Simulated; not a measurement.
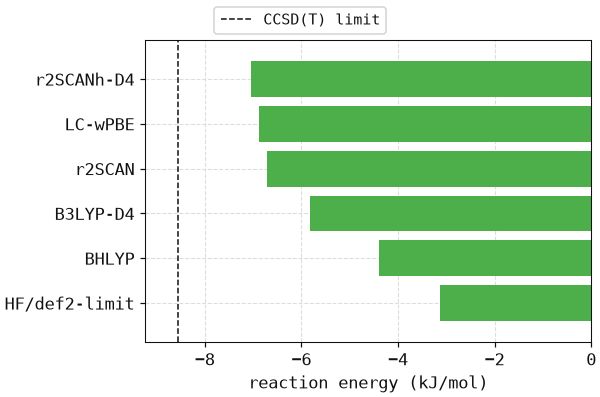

Electronic reaction energy of C₂H₈GaN (C[NH][GaH][CH3]) + BSiNH₆ (BN[SiH3]) → CH₈BNSi (BN(C)[SiH3]) + CH₆GaN ([CH3][GaH][NH2]) (SMILES in brackets) at several levels (functionals in def2-TZVPP unless a basis is named), isolated molecules at PBE0-D4 triple-zeta geometries, minima by their frequencies, no zero-point or thermal terms. The line is frozen-core CCSD(T) at the basis limit (MP2 extrapolated from triple and quadruple zeta, plus CCSD(T) less MP2 in a smaller set). No dispersion term is added to LC-wPBE, r2SCAN and BHLYP.

### Which level comes closest to the line (CCSD(T) limit), and which misses most?

Closest r2SCANh-D4 (−7.0 kJ/mol), against −8.5 kJ/mol; farthest HF/def2-limit (−3.1 kJ/mol).

### Give the values.

```tsv
level	kJ/mol	less CCSD(T) limit
r2SCANh-D4	−7.0	1.5
LC-wPBE	−6.9	1.7
r2SCAN	−6.7	1.8
B3LYP-D4	−5.8	2.7
BHLYP	−4.4	4.2
HF/def2-limit	−3.1	5.4
CCSD(T) limit	−8.5	0.0
```

Caveats: no scalar relativity up to krypton; outer-core shells are correlated without core-valence functions, which makes the correlated values less sure; one conformer of each flexible molecule.
